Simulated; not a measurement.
# States layer by layer in P/Pt(111)

The density of states of P/Pt(111), projected onto the atoms of each layer (PBE, 6 × 6 k-points in the plane). Symbols along the top name the layers, the dashed line is the Fermi level. The brightest or darkest 1 % of values share one colour.

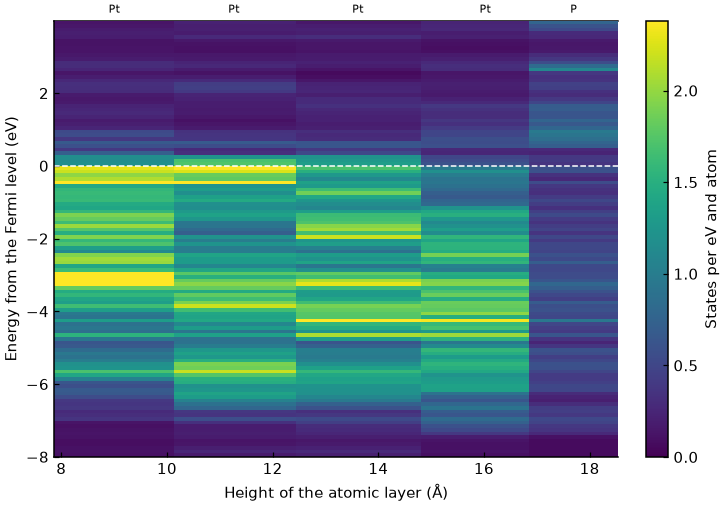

Within 1 eV of the Fermi level the Pt layer at 9.0 Å has the most states, 1.33 per eV and atom, and the P layer at 17.7 Å the fewest, 0.51. There is one P atom to 13.3 Å² of surface. P sits on the upper face alone, in fcc hollows; whether it would rather sit elsewhere isn't told here. The lower face is bare. Spin–orbit coupling is left out.

Values given without a source come from calculations.

Run time: 5.6 min on 4 threads of Arm Neoverse V1, shared host (relaxation of atoms and DOS, PBE, PPt8, 18 atoms, k-mesh 6×6×1, cutoff 420 eV).
